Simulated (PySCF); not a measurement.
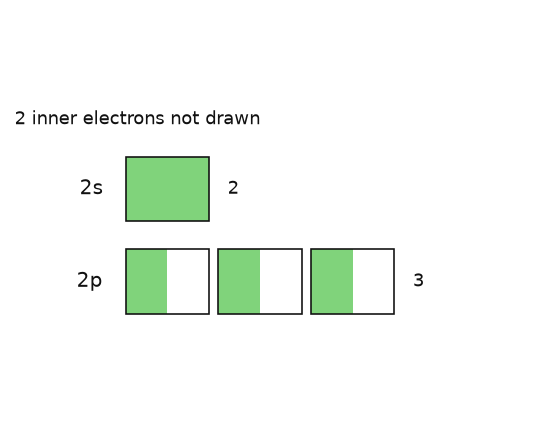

*The outer shells of the nominal configuration: a box for each of the 2l + 1 orbitals, shaded by the share of the shell that is filled, with the electron count at the right.*

**Atomic calculation, with input and output: N**

- system: N, configuration 1s2 2s2 2p3, multiplicity 4.
- method: unrestricted revPBE, x2c-TZVPPall plus 1 even-tempered diffuse shell per l, spin-free X2C-1e, Gaussian nucleus (PySCF)

### The program's output (extracts)
```
damping factor = 0
level_shift factor = 0
DIIS = <class 'pyscf.scf.diis.CDIIS'>
diis_start_cycle = 1
diis_space = 10
diis_damp = 0
SCF conv_tol = 1e-09
SCF conv_tol_grad = None
number electrons alpha = 5  beta = 2
XC functionals = PBE_R,PBE
    Y. Zhang and W. Yang.,  Phys. Rev. Lett. 80, 890 (1998)
    J. P. Perdew, K. Burke, and M. Ernzerhof.,  Phys. Rev. Lett. 77, 3865 (1996)
    J. P. Perdew, K. Burke, and M. Ernzerhof.,  Phys. Rev. Lett. 78, 1396 (1997)
cycle= 1 E= -54.6184949506051  delta_E= -0.00392  |g|= 0.00958  |ddm|= 0.102
cycle= 2 E= -54.6185112952921  delta_E= -1.63e-05  |g|= 0.00889  |ddm|= 0.0145
cycle= 3 E= -54.6185509603203  delta_E= -3.97e-05  |g|= 0.000253  |ddm|= 0.0062
cycle= 4 E= -54.6185509894134  delta_E= -2.91e-08  |g|= 6.66e-05  |ddm|= 0.00031
cycle= 5 E= -54.6185509917881  delta_E= -2.37e-09  |g|= 1.92e-06  |ddm|= 5.57e-05
cycle= 6 E= -54.6185509917902  delta_E= -2.04e-12  |g|= 6.67e-08  |ddm|= 1.66e-06
converged SCF energy = -54.6185509917902  <S^2> = 3.7527165  2S+1 = 4.001358
```

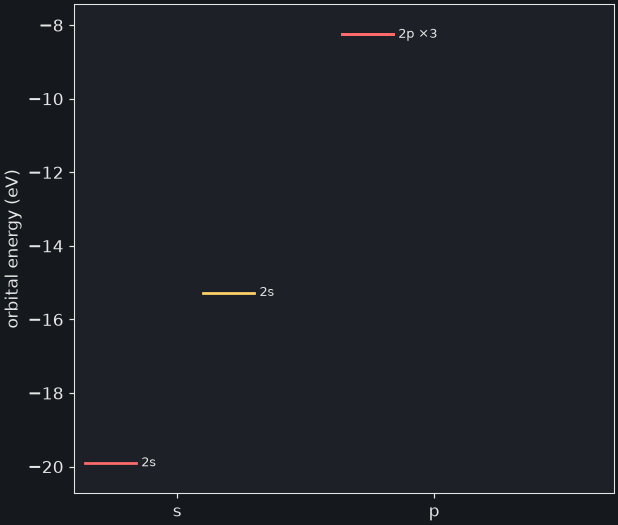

*Orbital energies of the mean field, from the top down to −19.9 eV, by angular momentum, α spin at the left of each column and β at the right; ×n counts the orbitals under one label.*

The highest filled orbital is 2p α at −8.25 eV, the lowest empty one p β at −4.02 eV.

### The input
```python
from pyscf import gto, scf, dft, mp, cc
import basis_set_exchange as bse
mol = gto.M(atom="N 0 0 0", charge=0, spin=3, symmetry="D2h",
            basis=gto.basis.parse(bse.get_basis("x2c-TZVPPall", elements=["N"], fmt="nwchem", augment_diffuse=1)),
            nucmod="G")
mf = dft.UKS(mol, xc="PBE_R,PBE").sfx2c1e()
mf.irrep_nelec = {'Ag': (2, 2), 'B1u': (1, 0), 'B2u': (1, 0), 'B3u': (1, 0)}
mf.kernel()
```

The script is an equivalent of what the driver set up; the driver started from orbitals of its own, so the log can be shorter than this script's would be, and it computed the properties (radii, ⟨L²⟩, response) afterwards. It held the occupations shell by shell, which the script's counts by irreducible representation don't always enforce.

### Summary

- outcome: converged
- total energy: −54.618551 hartree
- ⟨S²⟩: 3.753
- SCF iterations: 6
- hardware: 1 CPU thread, shared host
